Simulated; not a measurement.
Run report: CaHf3O2, band-structure calculation

The run: band-structure calculation of CaHf3O2 (6 atoms in the cell). Method and program: DFT PBE, scalar-relativistic, plane waves, PAW, no spin polarisation.

The structure was made by a generator, so it may or may not be a known phase. Figures and captions count atoms from 1; the log counts them from 0 in places.

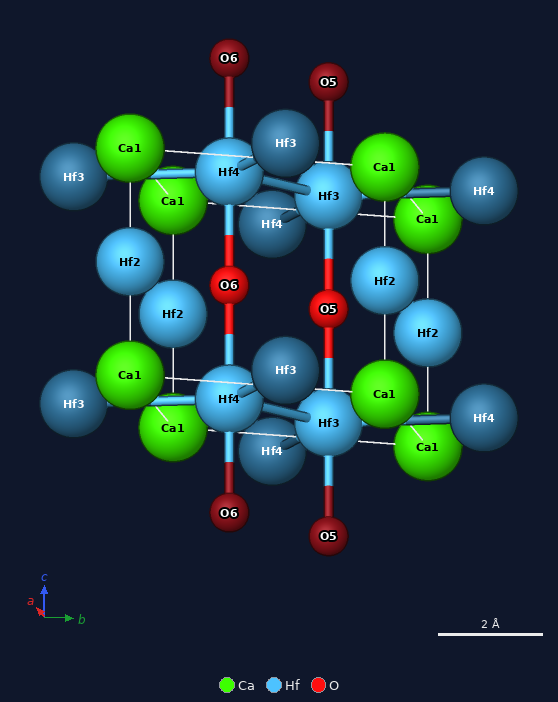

The structure as given in the input (ball-and-stick view of the cell of the calculation, seen at an oblique angle; neighbours outside the cell are drawn fainter; atoms are numbered from 1 in the order of the input). An atom can appear more than once, as a periodic image.

### Input
```yaml
crystal:
  lattice:
    - [5.2953854532, 0.0, 0.0]
    - [-2.6476927266, 4.5859383253, 0.0]
    - [0.0, 0.0, 4.4924844167]
  atoms:
    - { symbol: Ca, position: [0.0, 0.0, 0.0] }
    - { symbol: Hf, position: [0.0, 0.0, 0.5] }
    - { symbol: Hf, position: [0.3333333333, 0.6666666667, 0.0] }
    - { symbol: Hf, position: [0.6666666667, 0.3333333333, 0.0] }
    - { symbol: O, position: [0.3333333333, 0.6666666667, 0.5] }
    - { symbol: O, position: [0.6666666667, 0.3333333333, 0.5] }
basis:
  ecutwfc: 420
kpoints:
  mp_grid: { grid: [12, 12, 8] }
  band_path:
    path:
      - [[0.0, 0.0, 0.0], [0.5, 0.0, 0.0], [0.33333333, 0.33333333, 0.0], [0.0, 0.0, 0.0], [0.0, 0.0, 0.5], [0.5, 0.0, 0.5], [0.33333333, 0.33333333, 0.5], [0.0, 0.0, 0.5]]
      - [[0.5, 0.0, 0.5], [0.5, 0.0, 0.0]]
      - [[0.33333333, 0.33333333, 0.5], [0.33333333, 0.33333333, 0.0]]
    npoints: 14
hamiltonian:
  xc: pbe
scf:
  occupations: { method: gaussian, width: 0.1 }
  n_extra_bands: 15
output:
  forces: true
  stress: true
  eigenvalues: true
  populations: true
  dos: { projected: true, de: 0.02, nscf_kmesh: { grid: [15, 15, 10] } }
  bader: true
  write_density: true
  write_potential: true
  elf: true
  volumetric_format: npy
```

Launch command:
```bash
dft run input.yaml --threads 1 --pin off --max-ram 2560MiB --backend cpu --events-out ev --progress --plain --runs-dir out
```

### Log
```
scf.n_extra_bands = 15 over 50 filled bands (N_el = 100.0): the run solves 65 bands
Engine: dft, x86_64-unknown-linux-gnu
Pseudopotentials: kind: paw
Pseudopotential: Ca, paw, valence charge 10, recommended cutoff 420 eV (normal), Ca.paw
Pseudopotential: Hf, paw, valence charge 26, recommended cutoff 420 eV (normal), Hf.paw
Pseudopotential: O, paw, valence charge 6, recommended cutoff 420 eV (normal), O.paw
Functional definition: PBE
  parameter kappa = 0.804
  parameter beta = 0.06672455060314922
  exchange = pbe_x(kappa = kappa, mu = beta*pi^2/3)
  correlation = pbe_c(beta = beta)
Crystal: 6 atoms, lattice volume = 109.097 Å³
Basis set: ecut = 420 eV, 2181 PW (Γ), exchange–correlation on 72×72×64 points (8 copies of the dense FFT grid, shifted against one another)
Bands: 65, of which v1, the nominal top of the filled ones, is band 50 counted from 1 (49 counted from 0)
Symmetry: 24 space group operations
Space group: P6/mmm (ITA 191), of the structure as read, at distance tolerance 4.8e-5 Å
k-points: 95 of 1152
Non-local potential: Ca, projectors of the file, l = 0: 3, l = 1: 2, l = 2: 2
Non-local potential: Hf, projectors of the file, l = 0: 3, l = 1: 2, l = 2: 2, l = 3: 3
Non-local potential: O, projectors of the file, l = 0: 2, l = 1: 2, l = 2: 1
PAW form: soft (Blöchl's): semilocal exchange-correlation on the pseudo side does not see the compensation charge
PAW one-centre angular grid: Ca, 110 points (default); XC on 64 Gauss nodes
PAW one-centre angular grid: Hf, 590 points (default); XC on 64 Gauss nodes
PAW one-centre angular grid: O, 110 points (default); XC on 64 Gauss nodes
Initial density: superposition of atomic densities (neutral atoms: chi_scale 0, normalization atom), corrected by the library's trained network
Initial wavefunctions: pseudopotential atomic-orbital guess
Functional: x = pbe(κ = 0.804, μ = 0.2195149727645171), c = pbe(β = 0.06672455060314922)
SCF iter   1: F=—  HF=-50110.371238 eV  |F-HF|=—  |Δ(HF+E_count)|=         —  Δρ=1.89e-2  dr2=9.08e-1  ethr=1.77e-3  ⟨swp⟩=6.9  Hψ=23744  notcnv=0  defer=61
preconditioner: auto → Kerker (q_TF=auto, 2.689 Å⁻¹)  [metal: Δε(μ)=0.028 eV  Ē_g=17.510 eV  σ=0.100 eV  W_gap=0.16  n_scr=26 (ndim 8)  ℏωp=34.1 eV  f_vac=0.000  D(μ)=3.11/eV (n_scr^D=20)]
SCF iter   2: F=—  HF=-50110.275144 eV  |F-HF|=—  |Δ(HF+E_count)|=   9.61e-2  Δρ=1.11e-2  dr2=3.69e-1  ethr=9.08e-4  ⟨swp⟩=1.4  Hψ=7190  notcnv=0  defer=238
SCF iter   3: F=—  HF=-50110.216134 eV  |F-HF|=—  |Δ(HF+E_count)|=   5.90e-2  Δρ=4.48e-3  dr2=3.86e-2  ethr=3.69e-4  ⟨swp⟩=2.0  Hψ=6736  notcnv=0  defer=238
SCF iter   4: F=—  HF=-50110.212587 eV  |F-HF|=—  |Δ(HF+E_count)|=   3.55e-3  Δρ=2.17e-3  dr2=1.63e-2  ethr=3.86e-5  ⟨swp⟩=2.0  Hψ=8739  notcnv=0  defer=688
SCF iter   5: F=—  HF=-50110.209073 eV  |F-HF|=—  |Δ(HF+E_count)|=   3.51e-3  Δρ=1.61e-3  dr2=8.76e-3  ethr=1.63e-5  ⟨swp⟩=2.0  Hψ=6853  notcnv=0  defer=688
SCF iter   6: F=—  HF=-50110.207617 eV  |F-HF|=—  |Δ(HF+E_count)|=   1.46e-3  Δρ=5.08e-4  dr2=7.97e-4  ethr=8.76e-6  ⟨swp⟩=1.9  Hψ=5775  notcnv=0  defer=688
SCF iter   7: F=—  HF=-50110.207444 eV  |F-HF|=—  |Δ(HF+E_count)|=   1.72e-4  Δρ=2.04e-4  dr2=7.26e-5  ethr=7.97e-7  ⟨swp⟩=2.1  Hψ=8609  notcnv=0  defer=688
SCF iter   8: F=—  HF=-50110.207216 eV  |F-HF|=—  |Δ(HF+E_count)|=   2.29e-4  Δρ=7.98e-5  dr2=7.63e-6  ethr=7.26e-8  ⟨swp⟩=2.0  Hψ=10254  notcnv=0  defer=688
SCF iter   9: F=—  HF=-50110.207211 eV  |F-HF|=—  |Δ(HF+E_count)|=   4.43e-6  Δρ=6.12e-5  dr2=8.68e-6  ethr=7.63e-9  ⟨swp⟩=2.0  Hψ=10238  notcnv=0  defer=688
SCF iter  10: F=—  HF=-50110.207211 eV  |F-HF|=—  |Δ(HF+E_count)|=   4.01e-7  Δρ=1.54e-5  dr2=4.00e-7  ethr=7.63e-9  ⟨swp⟩=1.7  Hψ=5583  notcnv=0  defer=688
SCF iter  11: F=-50110.207211 eV  HF=-50110.207211 eV  |F-HF|=2.78e-8  |Δ(HF+E_count)|=   2.21e-8  Δρ=4.62e-6  dr2=3.83e-8  ethr=1.00e-10  ⟨swp⟩=13.3  Hψ=44731  notcnv=0
SCF 1 converged in 11 iterations: F = -50110.207211 eV  dr2 = 3.83e-8
  greatest PAW one-centre occupation: 0.999 electrons in one spin orbital (limit 2), on the Hf atom at site 3 (counted from 0), in its partial waves of l = 0
```

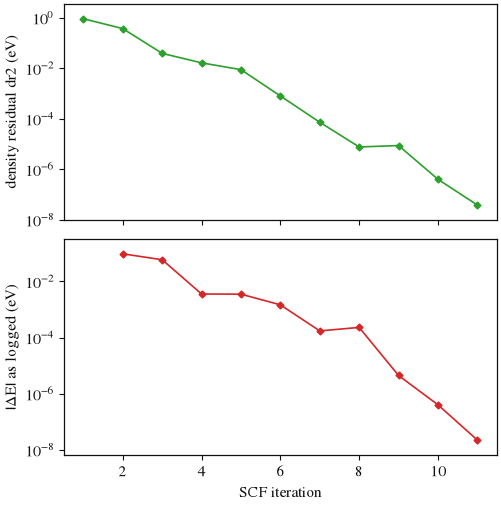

Convergence of the self-consistent field: density residual dr2 and size of the energy change against the SCF iteration. The residual falls almost steadily, with no more than small rises.

```
NSCF: frozen V_eff on 129 k-points
NSCF: frozen V_eff on 162 k-points
SCF converged after 11 iterations
Free energy (F): -50110.207211 eV
Harris-Foulkes:  -50110.207211 eV  (|F-HF|=2.78e-8)
Internal energy: -50110.185005 eV  (E = F + TS)
E sigma→0 (E₀):  -50110.196108 eV
Entropy (-TS):   -0.022206 eV (-3.701 meV/atom)
Fermi energy:    15.166561 eV
--- Per-component energies (eV) ---
  E_band       = -281.336266
  E_kinetic    = 1906.077347
  E_local      = -18530.308721  (includes V_loc(G=0)·N_el)
  E_nonlocal   = -3572.035758
  E_hartree    = 8466.928530
  E_xc         = -1184.368309
  E_vxc        = -1157.596909  (∫ρ·V_xc dr)
  E_paw        = -21954.012196  (= ΣΔE_a)
  E_vpaw       = 4138.678797  (= ΣTr[D̂ρ^β])
  E_aug_tail   = 0.004665  (compensation charges beyond the density's cutoff)
  E_ewald      = -15242.470564
  E_smearing   = -0.022206  (= −TS)
  E_closure    = -0.000000  (closes the sum)
  Σ components = -50110.207211   (vs F -50110.207211, Δ=0.00e0)
--- Forces (eV/Å), atoms counted from 1 ---
  atom   1  Ca     0.00000000     0.00000000     0.00000000
  atom   2  Hf     0.00000000     0.00000000     0.00000000
  atom   3  Hf     0.00000000     0.00000000     0.00000000
  atom   4  Hf     0.00000000    -0.00000000     0.00000000
  atom   5  O      0.00000000    -0.00000000     0.00000000
  atom   6  O      0.00000000     0.00000000     0.00000000
  max |Σ_I F_I| component: 9.25e-18 eV/Å
--- Stress (GPa, compression-positive) ---
        0.003343      -0.000000       0.000000
        0.000000       0.003343       0.000000
        0.000000       0.000000       0.045129
  P = ⅓ Tr σ = 0.0173 GPa (0.173 kbar)
--- Band table (eV; the first three rows and the last of 95) ---
  k-point 0: bands = ["-47.7047", "-47.1374", "-47.0895", "-24.2711", "-17.0129", "-16.4066", "-16.4066", "-15.9642", "-15.9642", "-15.8388", "-15.7488", "-15.5812", "-15.5812", "-5.3401", "-5.3401", "-5.1389", "-3.1920", "-2.7590", "2.2402", "2.2417", "2.3645", "2.3645", "2.3848", "2.3848", "2.4319", "2.8888", "2.8942", "2.8981", "2.8981", "2.8981", "2.9059", "2.9059", "2.9062", "2.9062", "2.9195", "2.9277", "2.9277", "2.9496", "2.9508", "10.4282", "10.8322", "10.8322", "11.3466", "11.9448", "12.2028", "12.2028", "13.5096", "13.5096", "14.5887", "15.6048", "15.6048", "15.7369", "15.7369", "15.9597", "15.9597", "16.7301", "16.8959", "16.8959", "18.8504", "18.8504", "19.5844", "19.5844", "19.9791", "20.3472", "20.4134"]
  k-point 1: bands = ["-47.7045", "-47.1374", "-47.0895", "-24.3052", "-16.8995", "-16.4051", "-16.4051", "-15.9640", "-15.9640", "-15.8463", "-15.7554", "-15.5814", "-15.5814", "-5.3484", "-5.3484", "-5.3307", "-3.1293", "-2.7024", "2.2402", "2.2417", "2.3644", "2.3644", "2.3805", "2.3805", "2.4160", "2.8888", "2.8942", "2.8981", "2.8981", "2.9034", "2.9062", "2.9062", "2.9067", "2.9067", "2.9264", "2.9283", "2.9283", "2.9496", "2.9508", "10.2896", "10.7554", "10.7554", "11.2393", "11.6018", "12.1343", "12.1343", "13.6790", "13.6790", "15.0486", "15.6699", "15.6699", "15.6874", "15.6874", "16.2090", "16.2090", "16.3486", "16.9502", "16.9502", "18.9511", "18.9511", "19.4553", "19.4553", "20.4044", "20.7356", "20.9087"]
  k-point 2: bands = ["-47.7039", "-47.1374", "-47.0895", "-24.3848", "-16.6190", "-16.4015", "-16.4015", "-15.9635", "-15.9635", "-15.8645", "-15.7712", "-15.5820", "-15.5820", "-5.7926", "-5.3686", "-5.3686", "-2.9742", "-2.5624", "2.2402", "2.2417", "2.3642", "2.3642", "2.3704", "2.3704", "2.3823", "2.8888", "2.8942", "2.8979", "2.8979", "2.9062", "2.9062", "2.9087", "2.9087", "2.9179", "2.9298", "2.9298", "2.9448", "2.9497", "2.9508", "9.7639", "10.5838", "10.5838", "10.8654", "11.2591", "11.9938", "11.9938", "14.0669", "14.0669", "15.4808", "15.6765", "15.6765", "15.9247", "15.9247", "16.4725", "16.6904", "16.6904", "17.1314", "17.1314", "19.0972", "19.0972", "19.1107", "19.1107", "21.2206", "21.3233", "21.3233"]
  k-point 94: bands = ["-47.7032", "-47.1134", "-47.1134", "-24.4944", "-16.4005", "-16.4005", "-16.1998", "-16.0043", "-15.8391", "-15.8391", "-15.7763", "-15.7763", "-15.5268", "-6.4510", "-5.4013", "-5.4013", "-2.5456", "-2.5456", "2.2390", "2.2396", "2.3448", "2.3567", "2.3567", "2.3636", "2.3636", "2.8891", "2.9005", "2.9005", "2.9074", "2.9074", "2.9090", "2.9160", "2.9215", "2.9215", "2.9345", "2.9355", "2.9355", "2.9610", "2.9610", "9.5285", "9.5285", "9.8052", "11.0975", "11.0975", "12.3926", "13.2154", "13.2154", "13.6067", "15.3560", "15.3560", "16.1866", "16.3024", "16.3024", "16.4591", "16.9976", "16.9976", "17.9734", "18.6139", "18.6139", "19.7713", "19.8962", "19.8962", "19.9396", "20.2085", "21.1668"]
--- Löwdin populations: 6 sites ---
  site symbol       q [e]
     0     Ca      8.4330
     1     Hf     26.0081
     2     Hf     25.7122
     3     Hf     25.7122
     4      O      6.6587
     5      O      6.6587
  spilling = 0.008171 (of n_electrons = 100.000000)
--- Bader charges: 6 sites ---
  site symbol  charge [e]  shift [e]
     0     Ca      0.1736     0.0025
     1     Hf      0.8787     0.0025
     2     Hf      0.7281     0.0007
     3     Hf      0.7281     0.0007
     4      O     -1.2543     0.0007
     5      O     -1.2543     0.0007
  estimated error of the sums over rays = 1.0e-3 e
```

### File populations.tsv
```
# site	symbol	l	j	q
# orbitals = lowdin
# n_electrons = 100.000000
# spilling = 0.008171
0	Ca	0_3S	-	1.937155
0	Ca	0_4S	-	0.657038
0	Ca	1_3P	-	5.838807
1	Hf	0_5S	-	1.956691
1	Hf	0_6S	-	0.555643
1	Hf	1_5P	-	5.983084
1	Hf	2_5D	-	3.516607
1	Hf	3_4F	-	13.996117
2	Hf	0_5S	-	1.965309
2	Hf	0_6S	-	0.858144
2	Hf	1_5P	-	5.978345
2	Hf	2_5D	-	2.913554
2	Hf	3_4F	-	13.996834
3	Hf	0_5S	-	1.965309
3	Hf	0_6S	-	0.858144
3	Hf	1_5P	-	5.978345
3	Hf	2_5D	-	2.913554
3	Hf	3_4F	-	13.996834
4	O	0_2S	-	1.808916
4	O	1_2P	-	4.849780
5	O	0_2S	-	1.808916
5	O	1_2P	-	4.849780
```

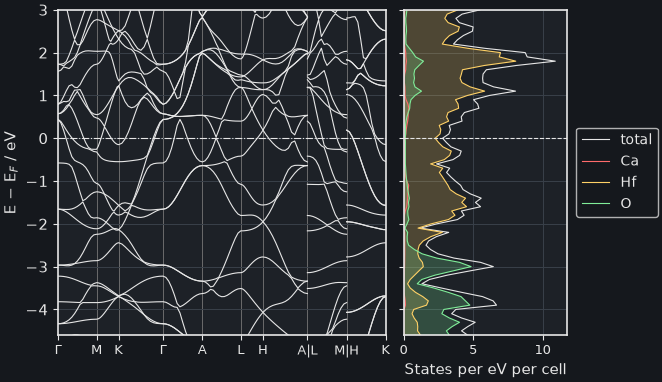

Band structure along Γ–M–K–Γ–A–L–H–A|L–M|H–K and density of states (projected on Löwdin-orthogonalised atomic shells), with energies from the Fermi level. Bands cross the Fermi level: a metal at this level of theory.

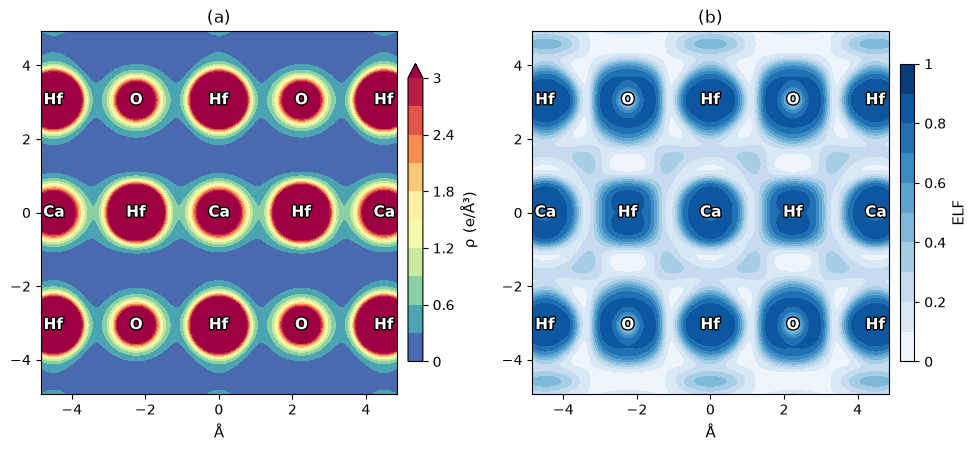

(a) valence pseudo-density; (b) ELF on the (110) plane of the conventional cell. The section cuts through Ca, Hf and O sites. Hf–O (2.25 Å): the density is about 0.49 e/Å³ at the midpoint; the ELF peaks at about 0.85 in the valence shell of O, 0.6 Å from its nucleus, and drops to about 0.15 between the two atoms; no shared pair; the contact is polar. Ca–Hf (2.25 Å): ρ is about 0.64 e/Å³ halfway; the ELF is about 0.15 at the midpoint; no shared electron pair. Away from the nuclei the density in this plane falls to 0.06 e/Å³ at its lowest. The strong features right at Ca and Hf lie inside the PAW spheres (semicore, d or f shells) and say nothing about bonding. In a PAW calculation such maps are meaningful between the atoms, not at the nuclei.

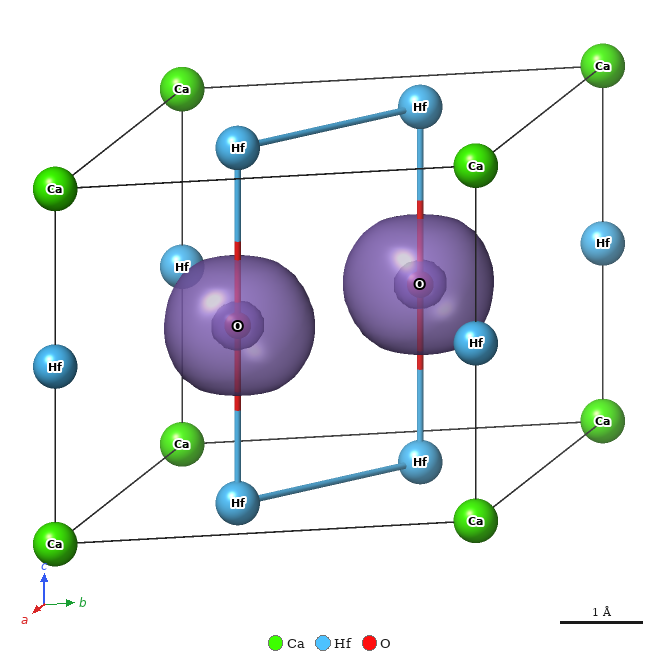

Isosurface of the ELF at 0.65 (purple), seen slightly off an axis. Core shells and regions of very low density are left out. Sticks mark near contacts. The outline is the cell set on symmetry axes. Values along the shortest contacts: Hf–O (2.25 Å): the ELF peaks at about 0.85 in the valence shell of O, 0.6 Å from its nucleus, and drops to about 0.15 between the two atoms (no shared pair; the contact is polar). Ca–Hf (2.25 Å): the ELF is about 0.15 at the midpoint; no shared electron pair.

### Key numbers

| quantity | value |
| --- | --- |
| outcome | converged |
| space group (tolerance 0.01 Å) | P6/mmm (191) |
| electrons treated | 100 |
| free energy | −50110.2072 eV |
| Fermi energy | 15.167 eV |
| gap on the k-point mesh | none (metallic) |
| pressure | 0.02 GPa |
| largest force (length of the vector) | under 0.001 eV/Å |
| hardware | 1 thread of Intel Xeon @ 2.50GHz (Skylake/Cascade Lake), 189 GiB of memory available, shared host |
| wall time | 5.2 min |
| peak memory | 0.96 GiB |

### Notes

Spin–orbit coupling is left out, which matters for Hf.
